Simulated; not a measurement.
# Electron bands of 1T-SnO₂ bilayer in an electric field

1T-SnO₂ bilayer, with a = 3.216 Å in the plane. Calculated with the PBE functional (a plane-wave cutoff of 420 eV and 18 × 18 × 1 k-points). The field stands at right angles to the layer. Each panel has its zero at its own valence-band top.

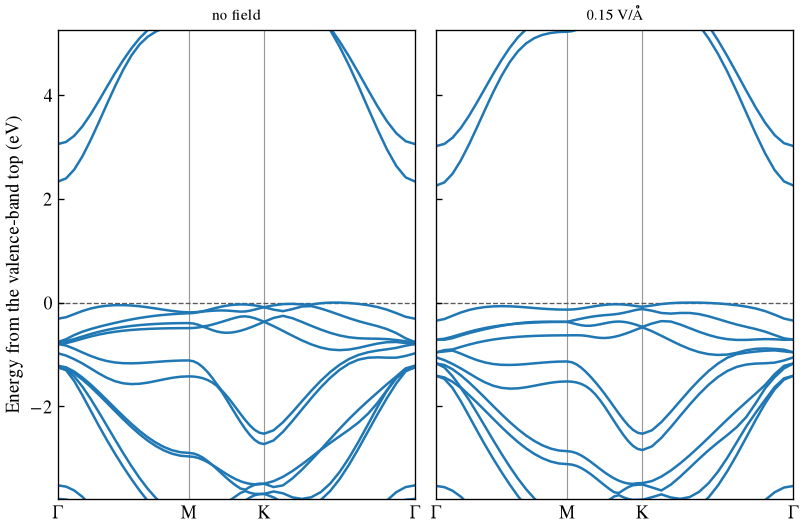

| field | gap on the path (eV) | smallest vertical gap (eV) | valence top | conduction bottom |
| --- | --- | --- | --- | --- |
| no field | 2.33 | 2.64 | between K and Γ (about 50 % of the way from K) | Γ |
| 0.15 V/Å | 2.25 | 2.60 | between K and Γ (about 31 % of the way from K) | Γ |

The gap on this path is largest with no field, 2.33 eV, and smallest with 0.15 V/Å, 2.25 eV. Gaps from PBE tend to fall short of measured ones, often by a third or more. Spin–orbit coupling is left out.

Wall times of the underlying runs (PBE-D3(BJ), SnO2, 6 atoms, k-mesh 18×18×1, cutoff 420 eV), all on 4 threads of Intel Xeon Platinum 8559C (Emerald Rapids), shared host:

| run | wall time |
| --- | --- |
| SCF, bands and DOS | 24 s |
| SCF and bands | 11 s |
